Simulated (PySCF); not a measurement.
| atom | x (Å) | y (Å) | z (Å) |
| --- | --- | --- | --- |
| C | 3.6952 | -0.6791 | -0.3546 |
| N | 2.4461 | -0.6902 | -0.3653 |
| Si | 1.2399 | 0.5215 | -0.2777 |
| S | -0.0645 | 0.2723 | -1.9562 |
| C | -1.4898 | -0.1320 | -1.0240 |
| C | -1.5304 | -0.2613 | 0.2983 |
| C | -2.7643 | -0.6210 | 1.0594 |
| S | -0.0939 | -0.0236 | 1.3029 |
| H | 4.3052 | 0.2232 | -0.2812 |
| H | 4.2292 | -1.6220 | -0.4219 |
| H | 1.5948 | 1.9304 | -0.1453 |
| H | -2.3643 | -0.2813 | -1.6349 |
| H | -3.6072 | -0.7475 | 0.3848 |
| H | -2.6033 | -1.5464 | 1.6111 |
| H | -2.9970 | 0.1594 | 1.7827 |

Geometry: GFN2-xTB.

All numbers below come from PBE0/pcSseg-1, SCF density, gas phase, non-relativistic (PySCF 2.14.0).

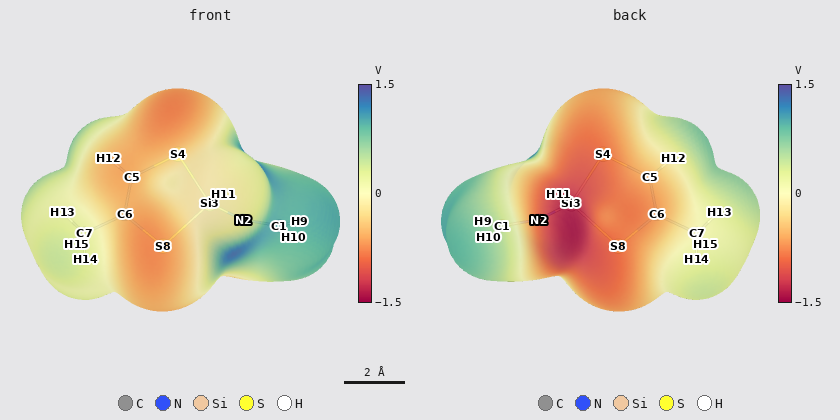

C4H7NS2Si. The molecular electrostatic potential painted on the density surface at 0.001 e/bohr³, seen from the front and from behind; red is negative and blue positive.

**Which sites attract a positive test charge, and which a negative one?**

A positive charge is drawn to the negative regions and a negative charge to the positive ones. The most negative region (about −1.4 V) lies over N2, the most positive (about +1.2 V) over Si3. N2 is a likely acceptor of a hydrogen bond.

**How polar is the molecule by this calculation?**

Its dipole moment is 1.61 D.

Time and hardware: the PBE0/pcSseg-1 NMR shielding run behind this (15 atoms in its input) took 76 s of wall time on one thread of Arm Neoverse N1, with a peak memory of 0.85 GiB. The host was shared, so the time is rough.
